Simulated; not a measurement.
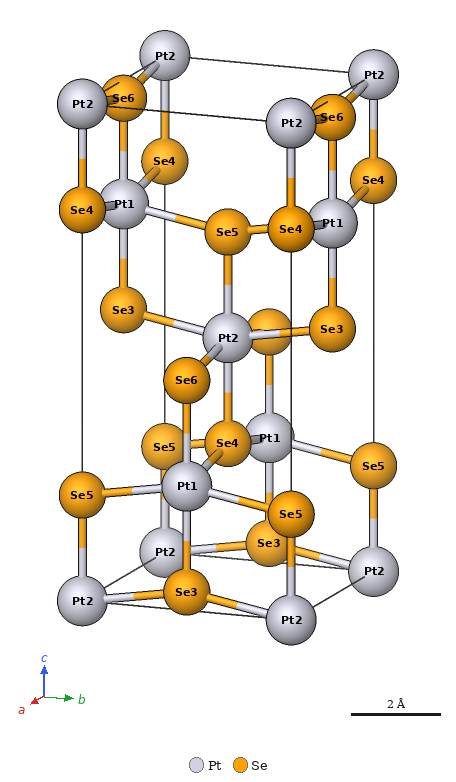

*The structure (ball-and-stick view of the cell 2 times as large as that of the calculation, set on its symmetry axes, seen slightly off an axis; atoms are numbered from 1 in the order of the input). An atom can appear more than once, as a periodic image.*

# Single-point calculation of PtSe2

System: PtSe2 (I4₁/amd, 6 atoms in the cell).
Method: DFT, r2SCAN, plane waves, PAW, no spin polarisation.

The structure was built on a prototype by a generator. The geometry comes from this level: r2SCAN. Figures and captions count atoms from 1; the log counts them from 0 in places.

### Input
```yaml
crystal:
  lattice:
    - [-2.527689629, 2.527689629, 5.7517994596]
    - [2.527689629, -2.527689629, 5.7517994596]
    - [2.527689629, 2.527689629, -5.7517994596]
  atoms:
    - { symbol: Pt, position: [0.75, 0.25, 0.5] }
    - { symbol: Pt, position: [0.0, 0.0, 0.0] }
    - { symbol: Se, position: [0.5372122691, 0.0372122691, 0.5] }
    - { symbol: Se, position: [0.7872122691, 0.7872122691, 0.0] }
    - { symbol: Se, position: [0.2127877309, 0.2127877309, 0.0] }
    - { symbol: Se, position: [0.9627877309, 0.4627877309, 0.5] }
kpoints:
  mp_grid: { grid: [8, 8, 8] }
  band_path:
    path:
      - [0.0, 0.0, 0.0]
      - [0.0, 0.0, 0.5]
      - [0.25, 0.25, 0.25]
      - [0.0, 0.5, 0.0]
      - [0.5, 0.5, -0.5]
      - [0.2982814195, 0.7017185805, -0.2982814195]
      - [-0.2982814195, 0.2982814195, 0.2982814195]
      - [-0.0965628391, 0.0965628391, 0.5]
      - [0.5, 0.5, -0.0965628391]
      - [0.225, 0.275, 0.225]
      - [0.25, 0.25, -0.25]
    npoints: 1
hamiltonian:
  xc: r2scan
scf:
  occupations: { method: fermi_dirac, width: 0.02 }
  n_extra_bands: 5
output:
  forces: true
  stress: true
  eigenvalues: true
  write_density: true
  write_potential: true
  elf: true
  volumetric_format: npy
```

Machine: 2 threads of AMD EPYC (Zen 3), 1656 GiB of memory available, shared host.

Run as:
```bash
dft run input.yaml --threads 2 --pin off --max-ram 29491MiB --backend cpu --events-out ev --progress --plain --runs-dir out
```

### What the program printed
```
scf.n_extra_bands = 5 over 50 filled bands (N_el = 100.0): the run solves 55 bands
Engine: dft, x86_64-unknown-linux-gnu
Pseudopotentials: kind: paw
Pseudopotential: Pt, paw, valence charge 18, recommended cutoff 500 eV (meta_gga), Pt.paw
Pseudopotential: Se, paw, valence charge 16, recommended cutoff 500 eV (meta_gga), Se.paw
Functional definition: r2SCAN
  parameter k0 = 0.174
  parameter k1 = 0.065
  parameter a1 = 4.9479
  exchange = r2scan_x(k0 = k0, k1 = k1, a1 = a1)
  correlation = r2scan_c
Crystal: 6 atoms, lattice volume = 146.998 Å³
Basis set: ecut = 500 eV, 3701 PW (Γ), exchange–correlation on 200×200×200 points (64 copies of the dense FFT grid, shifted against one another)
Bands: 55, of which v1, the nominal top of the filled ones, is band 50 counted from 1 (49 counted from 0)
Symmetry: 16 space group operations
Space group: I41/amd (ITA 141), of the structure as read, at distance tolerance 5.3e-5 Å
k-points: 59 of 512
Non-local potential: Pt, projectors of the file, l = 0: 3, l = 1: 2, l = 2: 2, l = 3: 1
Non-local potential: Se, projectors of the file, l = 0: 2, l = 1: 2, l = 2: 3, l = 3: 1
PAW form: soft (Blöchl's): semilocal exchange-correlation on the pseudo side does not see the compensation charge
PAW frozen core: Pt, regenerated for the run's functional (the file was generated under x = pbe(κ = 0.804, μ = 0.2195149727645171), c = pbe(β = 0.06672455060314922))
PAW frozen core: Se, regenerated for the run's functional (the file was generated under x = pbe(κ = 0.804, μ = 0.2195149727645171), c = pbe(β = 0.06672455060314922))
PAW one-centre angular grid: Pt, 590 points (default); XC on 160 Gauss nodes
PAW one-centre angular grid: Se, 590 points (default); XC on 160 Gauss nodes
Initial density: superposition of atomic densities (neutral atoms: chi_scale 0, normalization atom), corrected by the library's trained network
Initial wavefunctions: pseudopotential atomic-orbital guess
Functional: x = r2scan, c = r2scan; τ floored in thin density (d = 2e-4 eV/Å³)
SCF iter   1: F=—  HF=-46986.241911 eV  |F-HF|=—  |Δ(HF+E_count)|=         —  Δρ=7.63e-3  dr2=5.40e-2  dr2_τ=6.51e-2  ethr=1.77e-3  ⟨swp⟩=6.2  Hψ=11598  notcnv=0
preconditioner: auto → LDOS  [metal: Δε(μ)=0.004 eV  Ē_g=7.542 eV  σ=0.020 eV  W_gap=0.05  n_scr=36 (ndim 8)  ℏωp=20.3 eV  f_vac=0.166  D(μ)=4.68/eV (n_scr^D=32)  β→1.0]
SCF iter   2: F=—  HF=-46986.282261 eV  |F-HF|=—  |Δ(HF+E_count)|=   4.04e-2  Δρ=3.78e-3  dr2=2.27e-2  dr2_τ=2.22e-3  ethr=5.40e-5  ⟨swp⟩=2.6  Hψ=7113  notcnv=0  defer=24
SCF iter   3: F=—  HF=-46986.277702 eV  |F-HF|=—  |Δ(HF+E_count)|=   4.56e-3  Δρ=8.34e-4  dr2=1.43e-3  dr2_τ=3.00e-4  ethr=2.27e-5  ⟨swp⟩=2.0  Hψ=6324  notcnv=0  defer=24
SCF iter   4: F=—  HF=-46986.277568 eV  |F-HF|=—  |Δ(HF+E_count)|=   1.34e-4  Δρ=2.65e-4  dr2=6.74e-5  dr2_τ=1.14e-5  ethr=1.43e-6  ⟨swp⟩=2.0  Hψ=5866  notcnv=0  defer=24
SCF iter   5: F=—  HF=-46986.277551 eV  |F-HF|=—  |Δ(HF+E_count)|=   1.72e-5  Δρ=1.17e-4  dr2=3.07e-5  dr2_τ=2.06e-6  ethr=6.74e-8  ⟨swp⟩=2.0  Hψ=5708  notcnv=0  defer=24
SCF iter   6: F=—  HF=-46986.277544 eV  |F-HF|=—  |Δ(HF+E_count)|=   6.97e-6  Δρ=2.62e-5  dr2=3.56e-7  dr2_τ=5.73e-8  ethr=3.07e-8  ⟨swp⟩=2.0  Hψ=5706  notcnv=0  defer=24
SCF iter   7: F=-46986.277544 eV  HF=-46986.277544 eV  |F-HF|=1.50e-8  |Δ(HF+E_count)|=   4.47e-7  Δρ=3.91e-6  dr2=2.89e-8  dr2_τ=1.06e-9  ethr=1.00e-10  ⟨swp⟩=10.9  Hψ=23777  notcnv=0
SCF 1 converged in 7 iterations: F = -46986.277544 eV  dr2 = 2.89e-8
  Residual-converged pass: ⟨swp⟩=1.0  Hψ=3483  notcnv=0  max |occ|·‖R‖ = 7.1e-9 eV (tolerance 1.0e-8 eV)  dr2=2.89e-8  dr2_τ=1.06e-9  dr2_onsite=7.95e-9  max |Δocc| = 3.1e-11
  greatest PAW one-centre occupation: 1.000 electrons in one spin orbital (limit 2), on the Pt atom at site 1 (counted from 0), in its partial waves of l = 0
NSCF: frozen V_eff on 11 k-points
SCF converged after 7 iterations
Free energy (F): -46986.277544 eV
Harris-Foulkes:  -46986.277544 eV  (|F-HF|=1.50e-8)
Internal energy: -46986.271092 eV  (E = F + TS)
E sigma→0 (E₀):  -46986.274318 eV
Entropy (-TS):   -0.006452 eV (-1.075 meV/atom)
Fermi energy:    9.056224 eV
--- Per-component energies (eV) ---
  E_band       = -2324.865668
  E_kinetic    = 1745.422252
  E_local      = -15859.322175  (includes V_loc(G=0)·N_el)
  E_nonlocal   = -1972.492547
  E_hartree    = 7283.594915
  E_xc         = -889.989151
  E_vxc        = -1094.584143  (∫ρ·V_xc dr)
  E_paw        = -26663.796452  (= ΣΔE_a)
  E_vpaw       = 224.380623  (= ΣTr[D̂ρ^β])
  E_aug_tail   = -0.000533  (compensation charges beyond the density's cutoff)
  E_vtau       = 64.544917  (kinetic-family band-sum trace: ∫τ·v_τ [+ j·A + Jᵃ·Aᵃ] dr)
  E_ewald      = -10622.165332
  E_core_change = -7.522070  (= ΣΔE_core)
  E_smearing   = -0.006452  (= −TS)
  E_closure    = 0.000000  (closes the sum)
  Σ components = -46986.277544   (vs F -46986.277544, Δ=0.00e0)
--- Forces (eV/Å), atoms counted from 1 ---
  atom   1  Pt    -0.00000000     0.00000000    -0.00000000
  atom   2  Pt     0.00000000     0.00000000     0.00000000
  atom   3  Se    -0.00000000    -0.00000000     0.04281023
  atom   4  Se     0.00000000    -0.00000000     0.04281023
  atom   5  Se     0.00000000     0.00000000    -0.04281023
  atom   6  Se    -0.00000000    -0.00000000    -0.04281023
  max |Σ_I F_I| component: 1.39e-17 eV/Å
--- Stress (GPa, compression-positive) ---
       -0.135797       0.000000       0.000000
        0.000000      -0.135797      -0.000000
        0.000000      -0.000000       0.164714
  P = ⅓ Tr σ = -0.0356 GPa (-0.356 kbar)
--- Band table (eV; the first three rows and the last of 59) ---
  k-point 0: bands = ["-91.7784", "-91.7783", "-45.5191", "-45.5135", "-45.3437", "-45.3437", "-45.3420", "-45.3420", "-39.6625", "-39.6620", "-39.6610", "-39.6595", "-39.6408", "-39.6408", "-39.6362", "-39.6362", "-39.5601", "-39.5592", "-39.5586", "-39.5579", "-39.4698", "-39.4698", "-39.4693", "-39.4693", "-39.4634", "-39.4624", "-39.4614", "-39.4605", "-5.8089", "-4.3286", "-4.1831", "-3.7120", "3.2640", "3.4041", "3.4041", "3.8065", "4.3788", "5.0732", "5.0732", "5.5935", "5.9482", "6.3637", "6.4963", "6.4963", "7.2357", "7.2357", "7.3807", "8.0308", "8.2495", "8.2495", "9.1993", "9.2704", "9.3424", "9.3424", "13.6865"]
  k-point 1: bands = ["-91.7784", "-91.7783", "-45.5188", "-45.5137", "-45.3439", "-45.3439", "-45.3422", "-45.3422", "-39.6622", "-39.6617", "-39.6607", "-39.6593", "-39.6407", "-39.6407", "-39.6364", "-39.6364", "-39.5599", "-39.5591", "-39.5586", "-39.5580", "-39.4698", "-39.4698", "-39.4693", "-39.4693", "-39.4633", "-39.4624", "-39.4613", "-39.4605", "-5.6959", "-4.3170", "-4.1467", "-3.7480", "2.8442", "3.2689", "3.3090", "4.2531", "4.3563", "4.8018", "5.0153", "5.3958", "5.9526", "6.0759", "6.1300", "6.1321", "6.5825", "7.5537", "7.8715", "8.2621", "8.4077", "8.5328", "8.8635", "9.3484", "9.8886", "10.4101", "14.1957"]
  k-point 2: bands = ["-91.7784", "-91.7783", "-45.5182", "-45.5143", "-45.3442", "-45.3442", "-45.3429", "-45.3429", "-39.6613", "-39.6609", "-39.6599", "-39.6588", "-39.6402", "-39.6402", "-39.6370", "-39.6370", "-39.5596", "-39.5589", "-39.5588", "-39.5583", "-39.4697", "-39.4697", "-39.4694", "-39.4694", "-39.4631", "-39.4623", "-39.4612", "-39.4606", "-5.3777", "-4.2783", "-4.0930", "-3.8439", "2.2526", "3.1369", "3.2977", "4.1241", "4.3763", "4.4209", "4.5203", "4.8640", "5.2729", "5.7273", "5.9861", "6.0481", "6.2704", "7.9656", "8.3242", "8.3315", "8.4346", "8.7921", "9.8871", "10.0521", "11.1622", "11.4502", "14.5002"]
  k-point 58: bands = ["-91.7783", "-91.7783", "-45.5163", "-45.5163", "-45.3441", "-45.3441", "-45.3416", "-45.3416", "-39.6618", "-39.6618", "-39.6606", "-39.6606", "-39.6409", "-39.6409", "-39.6362", "-39.6362", "-39.5597", "-39.5597", "-39.5581", "-39.5581", "-39.4698", "-39.4698", "-39.4693", "-39.4693", "-39.4627", "-39.4627", "-39.4611", "-39.4611", "-5.1587", "-5.1587", "-3.9613", "-3.9613", "3.4746", "3.4746", "3.4760", "3.4760", "5.2411", "5.2411", "5.7673", "5.7673", "5.8400", "5.8400", "6.2727", "6.2727", "7.2673", "7.2673", "7.3793", "7.3793", "8.6824", "8.6824", "8.9059", "8.9059", "9.4832", "9.4832", "12.5858"]
```

### File rho_z.tsv
```
# z_ang	rho[e/angstrom^3]
# format = dft-planar-average/11
# lattice	-2.527689629	2.527689629	5.751799460
# lattice	2.527689629	-2.527689629	5.751799460
# lattice	2.527689629	2.527689629	-5.751799460
# sites	6
# site	78	0.000000000	2.527689629	2.875899730
# site	78	0.000000000	0.000000000	0.000000000
# site	34	0.000000000	2.527689629	0.428075019
# site	34	0.000000000	0.000000000	9.055774208
# site	34	0.000000000	0.000000000	2.447824711
# site	34	0.000000000	2.527689629	5.323724441
0.000000	1.343414e0
0.135442	1.304387e0
0.270885	1.197138e0
0.406327	1.046491e0
0.541770	8.815617e-1
0.677212	7.258390e-1
0.812655	5.926487e-1
0.948097	4.860566e-1
1.083539	4.045646e-1
1.218982	3.448146e-1
1.354424	3.036231e-1
1.489867	2.782839e-1
1.625309	2.664066e-1
1.760752	2.664066e-1
1.896194	2.782839e-1
2.031636	3.036231e-1
2.167079	3.448146e-1
2.302521	4.045646e-1
2.437964	4.860566e-1
2.573406	5.926487e-1
2.708849	7.258390e-1
2.844291	8.815617e-1
2.979733	1.046491e0
3.115176	1.197138e0
3.250618	1.304387e0
3.386061	1.343414e0
3.521503	1.304387e0
3.656945	1.197138e0
3.792388	1.046491e0
3.927830	8.815617e-1
4.063273	7.258390e-1
4.198715	5.926487e-1
4.334158	4.860566e-1
4.469600	4.045646e-1
4.605042	3.448146e-1
4.740485	3.036231e-1
4.875927	2.782839e-1
5.011370	2.664066e-1
5.146812	2.664066e-1
5.282255	2.782839e-1
5.417697	3.036231e-1
5.553139	3.448146e-1
5.688582	4.045646e-1
5.824024	4.860566e-1
5.959467	5.926487e-1
6.094909	7.258390e-1
6.230352	8.815617e-1
6.365794	1.046491e0
6.501236	1.197138e0
6.636679	1.304387e0
```

### File v_z.tsv
```
# z_ang	v_es[eV]	v_tot[eV]
# format = dft-planar-average/11
# xc	r2scan
# density_cutoff_ev	2000
# datasets	Pt=:simpson_from_first_knot:soft:shift=0	Se=:simpson_from_first_knot:soft:shift=0
# lattice	-2.527689629	2.527689629	5.751799460
# lattice	2.527689629	-2.527689629	5.751799460
# lattice	2.527689629	2.527689629	-5.751799460
# sites	6
# site	78	0.000000000	2.527689629	2.875899730
# site	78	0.000000000	0.000000000	0.000000000
# site	34	0.000000000	2.527689629	0.428075019
# site	34	0.000000000	0.000000000	9.055774208
# site	34	0.000000000	0.000000000	2.447824711
# site	34	0.000000000	2.527689629	5.323724441
0.000000	5.189353e0	-5.661540e0
0.135442	5.226124e0	-5.600920e0
0.270885	5.335701e0	-5.420360e0
0.406327	5.515608e0	-5.128683e0
0.541770	5.761517e0	-4.748695e0
0.677212	6.067732e0	-4.311865e0
0.812655	6.428511e0	-3.841184e0
0.948097	6.838726e0	-3.340098e0
1.083539	7.292010e0	-2.802627e0
1.218982	7.774626e0	-2.237726e0
1.354424	8.251385e0	-1.689968e0
1.489867	8.649737e0	-1.243976e0
1.625309	8.879457e0	-9.924701e-1
1.760752	8.879457e0	-9.924701e-1
1.896194	8.649737e0	-1.243976e0
2.031636	8.251385e0	-1.689968e0
2.167079	7.774626e0	-2.237726e0
2.302521	7.292010e0	-2.802627e0
2.437964	6.838726e0	-3.340098e0
2.573406	6.428511e0	-3.841184e0
2.708849	6.067732e0	-4.311865e0
2.844291	5.761517e0	-4.748695e0
2.979733	5.515608e0	-5.128683e0
3.115176	5.335701e0	-5.420360e0
3.250618	5.226124e0	-5.600920e0
3.386061	5.189353e0	-5.661540e0
3.521503	5.226124e0	-5.600920e0
3.656945	5.335701e0	-5.420360e0
3.792388	5.515608e0	-5.128683e0
3.927830	5.761517e0	-4.748695e0
4.063273	6.067732e0	-4.311865e0
4.198715	6.428511e0	-3.841184e0
4.334158	6.838726e0	-3.340098e0
4.469600	7.292010e0	-2.802627e0
4.605042	7.774626e0	-2.237726e0
4.740485	8.251385e0	-1.689968e0
4.875927	8.649737e0	-1.243976e0
5.011370	8.879457e0	-9.924701e-1
5.146812	8.879457e0	-9.924701e-1
5.282255	8.649737e0	-1.243976e0
5.417697	8.251385e0	-1.689968e0
5.553139	7.774626e0	-2.237726e0
5.688582	7.292010e0	-2.802627e0
5.824024	6.838726e0	-3.340098e0
5.959467	6.428511e0	-3.841184e0
6.094909	6.067732e0	-4.311865e0
6.230352	5.761517e0	-4.748695e0
6.365794	5.515608e0	-5.128683e0
6.501236	5.335701e0	-5.420360e0
6.636679	5.226124e0	-5.600920e0
```

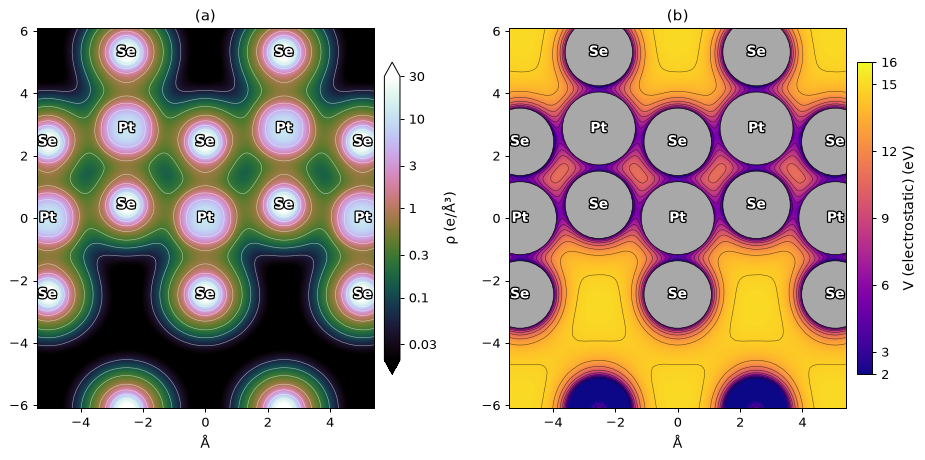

*(a) valence electron density; (b) electrostatic potential (local pseudopotential plus Hartree) felt by an electron on the (010) plane of the conventional cell. Grey discs, where drawn, cover atomic cores.*

Pt–Se (2.45 Å): the density is about 0.65 e/Å³ at the midpoint. Pt–Se (2.56 Å): the density is about 0.49 e/Å³ at the midpoint. Away from the nuclei the density in this plane falls to 0.01 e/Å³ at its lowest. Outside the cores the potential energy rises away from the atoms and is highest about 2.5 Å from the nearest atoms; outside the discs it spans about 12 eV, and its zero is arbitrary. The fields are those of the smooth PAW valence density.

### Key numbers

```json
{"quantity": "outcome", "value": "converged"}
{"quantity": "space group (tolerance 0.01 Å)", "value": "I4₁/amd (141)"}
{"quantity": "electrons treated", "value": "100"}
{"quantity": "free energy", "value": "−46986.2775 eV"}
{"quantity": "Fermi energy", "value": "9.056 eV"}
{"quantity": "band gap", "value": "none (metallic)"}
{"quantity": "pressure", "value": "−0.04 GPa"}
{"quantity": "largest force (length of the vector)", "value": "0.043 eV/Å"}
{"quantity": "wall time", "value": "27 s (CPU time 53 s)"}
{"quantity": "peak memory", "value": "1.3 GiB"}
```

### Remarks

Spin–orbit coupling is left out, which matters for Pt.
